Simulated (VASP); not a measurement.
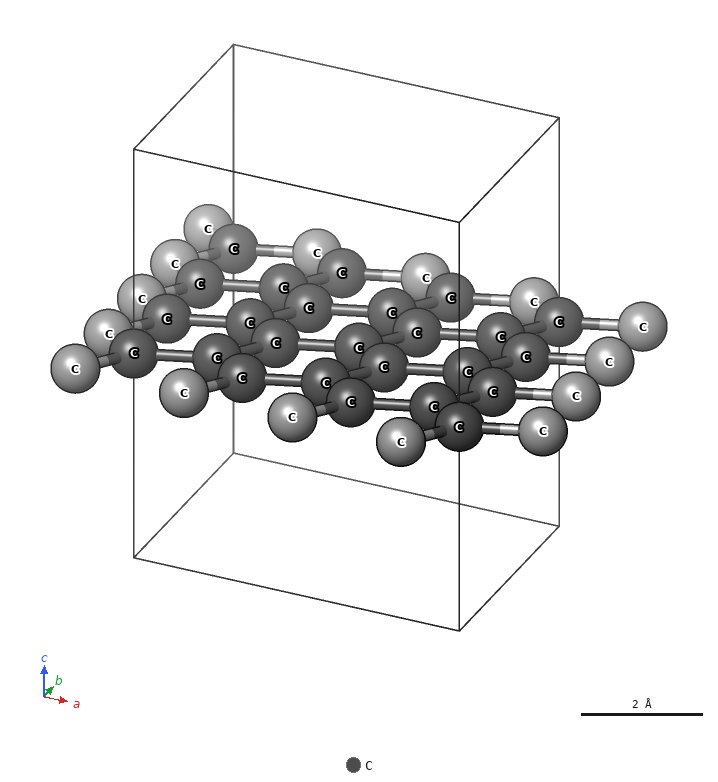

*The structure as given in the input (ball-and-stick view of the cell of the calculation, with the vacuum cut short, seen slightly off an axis; neighbours outside the cell are drawn fainter).*

## Run report: C, single-point calculation (part 1 of 2)

The run: single-point calculation of C (slab, 18 atoms in the cell). Method and program: Kohn-Sham DFT of a periodic cell, PBE, VASP PAW PBE potentials, recommended, no spin polarisation (VASP 6.6.1).

It belongs to a series of runs on one base structure; here: start relaxed.

### OSZICAR
```
N       E                     dE             d eps       ncg     rms          rms(c)
DAV:   1     0.613594284046E+03    0.61359E+03   -0.28628E+04   204   0.111E+03
DAV:   2    -0.771003080292E+02   -0.69069E+03   -0.66613E+03   301   0.271E+02
DAV:   3    -0.174035940032E+03   -0.96936E+02   -0.96538E+02   232   0.106E+02
DAV:   4    -0.176970036193E+03   -0.29341E+01   -0.29179E+01   272   0.231E+01
DAV:   5    -0.177053382606E+03   -0.83346E-01   -0.83209E-01   280   0.334E+00    0.189E+01
RMM:   6    -0.168779867763E+03    0.82735E+01   -0.70410E+00   215   0.947E+00    0.111E+01
RMM:   7    -0.165622721483E+03    0.31571E+01   -0.14423E+01   230   0.138E+01    0.288E+00
RMM:   8    -0.165660190110E+03   -0.37469E-01   -0.95362E-01   233   0.387E+00    0.191E+00
RMM:   9    -0.165585250153E+03    0.74940E-01   -0.18856E-01   246   0.185E+00    0.701E-01
RMM:  10    -0.165571267816E+03    0.13982E-01   -0.18478E-01   250   0.163E+00    0.239E-01
RMM:  11    -0.165564221905E+03    0.70459E-02   -0.42372E-02   259   0.827E-01    0.434E-01
RMM:  12    -0.165575247577E+03   -0.11026E-01   -0.11428E-02   239   0.409E-01    0.198E-01
RMM:  13    -0.165580050581E+03   -0.48030E-02   -0.25414E-03   245   0.197E-01    0.124E-01
RMM:  14    -0.165586131274E+03   -0.60807E-02   -0.14067E-03   259   0.972E-02    0.375E-02
RMM:  15    -0.165586426975E+03   -0.29570E-03   -0.28965E-04   255   0.515E-02    0.128E-02
RMM:  16    -0.165586541442E+03   -0.11447E-03   -0.63116E-05   248   0.243E-02    0.151E-02
RMM:  17    -0.165586575845E+03   -0.34403E-04   -0.27155E-05   255   0.162E-02    0.373E-03
RMM:  18    -0.165586581244E+03   -0.53998E-05   -0.59725E-06   206   0.771E-03    0.183E-03
RMM:  19    -0.165586582971E+03   -0.17264E-05   -0.12155E-06   177   0.344E-03    0.409E-04
RMM:  20    -0.165586583372E+03   -0.40163E-06   -0.36170E-07   157   0.204E-03
   1 F= -.16558658E+03 E0= -.16557272E+03  d E =-.277259E-01
```

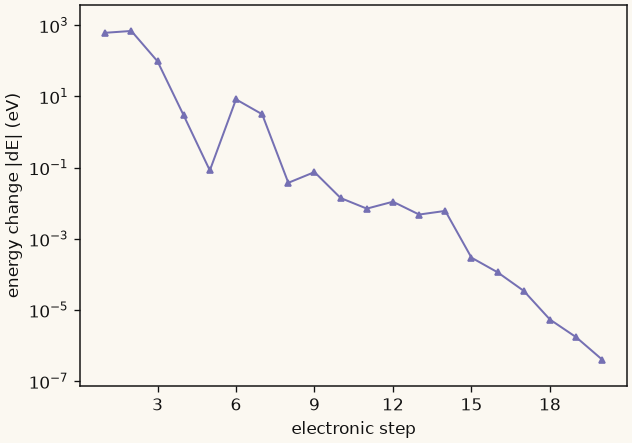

*Convergence of the self-consistent field: energy change |dE| against the electronic step.*

It takes 20 electronic steps. The density is held fixed in the first few steps, and dE rises again when its update begins.

### Parts of OUTCAR
```
SYSTEM = C
   EDIFF = 1E-6
   ENCUT = 520
   GGA = PE
   ISIF = 2
   ISMEAR = -1
   LASPH = .TRUE.
   LREAL = Auto
   NELM = 100
   PREC = Accurate

 ion  position               nearest neighbor table
   1  0.000  0.000  0.083-  18 1.42  14 1.42   2 1.42
   2  0.222  0.111  0.083-   9 1.42   7 1.42   1 1.42
   3  0.000  0.333  0.083-  14 1.42  16 1.42   4 1.42
   4  0.222  0.444  0.083-   9 1.42   3 1.42  11 1.42
   5  0.000  0.667  0.083-  18 1.42   6 1.42  16 1.42
   6  0.222  0.778  0.083-   7 1.42  11 1.42   5 1.42
   7  0.333  0.000  0.083-   6 1.42   2 1.42   8 1.42
   8  0.556  0.111  0.083-  15 1.42  13 1.42   7 1.42
   9  0.333  0.333  0.083-   2 1.42   4 1.42  10 1.42
  10  0.556  0.444  0.083-  15 1.42  17 1.42   9 1.42
  11  0.333  0.667  0.083-   6 1.42   4 1.42  12 1.42
  12  0.556  0.778  0.083-  13 1.42  17 1.42  11 1.42
  13  0.667  0.000  0.083-  12 1.42   8 1.42  14 1.42
  14  0.889  0.111  0.083-   3 1.42   1 1.42  13 1.42
  15  0.667  0.333  0.083-   8 1.42  10 1.42  16 1.42
  16  0.889  0.444  0.083-   3 1.42  15 1.42   5 1.42
  17  0.667  0.667  0.083-  12 1.42  18 1.42  10 1.42
  18  0.889  0.778  0.083-   1 1.42   5 1.42  17 1.42

  LATTYP: Found a hexagonal cell.
 ALAT       =     7.3980000363
 C/A-ratio  =     1.6220600083

  Lattice vectors:

 A1 = (   7.3980000363,   0.0000000000,   0.0000000000)
 A2 = (  -3.6990000181,   6.4068559686,   0.0000000000)
 A3 = (   0.0000000000,   0.0000000000,  12.0000000000)

Analysis of symmetry for initial positions (statically):
=====================================================================
 Subroutine PRICEL returns following result:

  LATTYP: Found a hexagonal cell.
 ALAT       =     2.4660000119
 C/A-ratio  =     4.8661800253

  Lattice vectors:

 A1 = (   2.4660000119,   0.0000000000,   0.0000000000)
 A2 = (  -1.2330000059,   2.1356186560,   0.0000000000)
 A3 = (   0.0000000000,   0.0000000000,  12.0000000000)

   9 primitive cells build up your supercell.

 Routine SETGRP: Setting up the symmetry group for a
 hexagonal supercell.

 Subroutine GETGRP returns: Found 24 space group operations
 (whereof  6 operations were pure point group operations)
 out of a pool of 24 trial point group operations.

The static configuration has the point symmetry C_3v.
 The point group associated with its full space group is D_6h.

Analysis of symmetry for dynamics (positions and initial velocities):
=====================================================================
 Subroutine PRICEL returns following result:

  LATTYP: Found a hexagonal cell.
 ALAT       =     2.4660000119
 C/A-ratio  =     4.8661800253

  Lattice vectors:

 A1 = (   2.4660000119,   0.0000000000,   0.0000000000)
 A2 = (  -1.2330000059,   2.1356186560,   0.0000000000)
 A3 = (   0.0000000000,   0.0000000000,  12.0000000000)

   9 primitive cells build up your supercell.

 Routine SETGRP: Setting up the symmetry group for a
 hexagonal supercell.

 Subroutine GETGRP returns: Found 24 space group operations
 (whereof  6 operations were pure point group operations)
 out of a pool of 24 trial point group operations.

The dynamic configuration has the point symmetry C_3v.
 The point group associated with its full space group is D_6h.

 Subroutine INISYM returns: Found 24 space group operations
 (whereof  6 operations are pure point group operations),
 and found     9 'primitive' translations

----------------------------------------------------------------------------------------

                                     Primitive cell

  volume of cell :      63.1972

  direct lattice vectors                    reciprocal lattice vectors
     2.466000012  0.000000000  0.000000000     0.405515002  0.234124196  0.000000000
    -1.233000006  2.135618656  0.000000000     0.000000000  0.468248391  0.000000000
     0.000000000  0.000000000 12.000000000     0.000000000  0.000000000  0.083333333

  length of vectors
     2.466000012  2.466000012 12.000000000     0.468248391  0.468248391  0.083333333

  position of ions in fractional coordinates (direct lattice)
     0.000000000  0.000000000  0.083333333
     0.666666667  0.333333333  0.083333333

  ion indices of the primitive-cell ions
   primitive index   ion index
                 1           1
                 2          14

----------------------------------------------------------------------------------------

 KPOINTS: k-points

Automatic generation of k-mesh.
 Grid dimensions read from file:
 generate k-points for:    2    2    1

 Generating k-lattice:

  Cartesian coordinates                     Fractional coordinates (reciprocal lattice)
     0.067585834  0.039020699  0.000000000     0.500000000 -0.000000000  0.000000000
     0.000000000  0.078041399  0.000000000     0.000000000  0.500000000  0.000000000
     0.000000000  0.000000000  0.083333333     0.000000000  0.000000000  1.000000000

  Length of vectors
     0.078041399  0.078041399  0.083333333

  Shift w.r.t. Gamma in fractional coordinates (k-lattice)
     0.000000000  0.000000000  0.000000000

 Subroutine IBZKPT returns following result:
 ===========================================

 Found      2 irreducible k-points:

 Following reciprocal coordinates:
            Coordinates               Weight
  0.000000  0.000000  0.000000      1.000000
  0.500000  0.000000  0.000000      3.000000
   k-points           NKPTS =      2   k-points in BZ     NKDIM =      2   number of bands    NBANDS=     51
   number of dos      NEDOS =    301   number of ions     NIONS =     18
   total plane-waves  NPLWV = 282240
   dimension x,y,z NGX =    56 NGY =   56 NGZ =   90
   dimension x,y,z NGXF=   112 NGYF=  112 NGZF=  180
   ions per type =              18
   NGX,Y,Z   is equivalent  to a cutoff of  12.58, 12.58, 12.47 a.u.
   NGXF,Y,Z  is equivalent  to a cutoff of  25.17, 25.17, 24.94 a.u.
 SYSTEM =  C
   PREC   = accura    normal or accurate (medium, high low for compatibility)
   ISTART =      0    job   : 0-new  1-cont  2-samecut
   ICHARG =      2    charge: 1-file 2-atom 10-const
   ISPIN  =      1    spin polarized calculation?
   LNONCOLLINEAR =      F non collinear calculations
   LSORBIT =      F    spin-orbit coupling
   LASPH  =      T    aspherical Exc in radial PAW
   ENCUT  =  520.0 eV  38.22 Ry    6.18 a.u.  13.76 13.76 22.31*2*pi/ulx,y,z
   NELM   =    100;   NELMIN=  2; NELMDL= -5     # of ELM steps
   EDIFF  = 0.1E-05   stopping-criterion for ELM
   LREAL  =      T    real-space projection
   EDIFFG = 0.1E-04   stopping-criterion for IOM
   NSW    =      0    number of steps for IOM
   IBRION =     -1    ionic relax: 0-MD 1-quasi-New 2-CG
   NFREE  =      0    steps in history (QN), initial steepest desc. (CG)
   ISIF   =      2    stress and relaxation
   ISYM   =      2    0-nonsym 1-usesym 2-fastsym
   POTIM  = 0.5000    time-step for ionic-motion
   TEBEG  =    0.0;   TEEND  =   0.0 temperature during run
   PSTRESS=    0.0 pullay stress
   NELECT =      72.0000    total number of electrons
   NUPDOWN=      -1.0000    fix difference up-down
   EMIN   =  10.00;   EMAX   =-10.00  energy-range for DOS
   EFERMI =   0.00;   METHOD = LEGACY
   ISMEAR =    -1;   SIGMA  =   0.02  broadening in eV -4-tet -1-fermi 0-gaus
   EFERMI_NEDOS =   21; number of points for ismear=-14 and -15
   IALGO  =     68    algorithm
   IMIX   =      4    mixing-type and parameters
     AMIX     =   0.40;   BMIX     =  1.00
     AMIX_MAG =   1.60;   BMIX_MAG =  1.00
  volume/ion in A,a.u.               =      31.60       213.24
  Fermi-wavevector in a.u.,A,eV,Ry     =   0.822001  1.553356  9.193253  0.675685
  Thomas-Fermi vector in A             =   1.933259
   LORBIT       =      0    0 simple, 1 ext, 2 COOP (PROOUT), +10 PAW based schemes
   GGA     = PE    functional components
   LHFCALC =     F    Hartree Fock is set to
   AEXX    =    0.0000 exact exchange contribution
   IVDW    =     0    specifies the selected vdW correction
   LEPSILON=     F    determine dielectric tensor
   LRPA    =     F    only Hartree local field effects (RPA)
 non-spin polarized calculation
 RMM-DIIS sequential band-by-band and
  energy-cutoff  :      520.00
  volume of cell :      568.78
 maximum number of plane-waves:     15363
 NGX is ok and might be reduce to    56
   NGX = 27   NGY = 27   NGZ = 45

 number of electron      72.0000001 magnetization

 Free energy of the ion-electron system (eV)
  ---------------------------------------------------
  ext. energy  EPLUGINS =         0.00000000
  ---------------------------------------------------
  free energy    TOTEN  =      -165.58658337 eV

  energy without entropy =     -165.55885749  energy(sigma->0) =     -165.57272043

 E-fermi :  -1.7400     XC(G=0):  -3.5734     alpha+bet : -3.1718
```

The PBE single point behind this (18 atoms in its input) took 2.1 min on one MPI rank of Intel Xeon Platinum 8259CL (Skylake/Cascade Lake). Command: `mpirun -np 1 vasp_std > vasp.out`. The host was shared, so the time is rough.
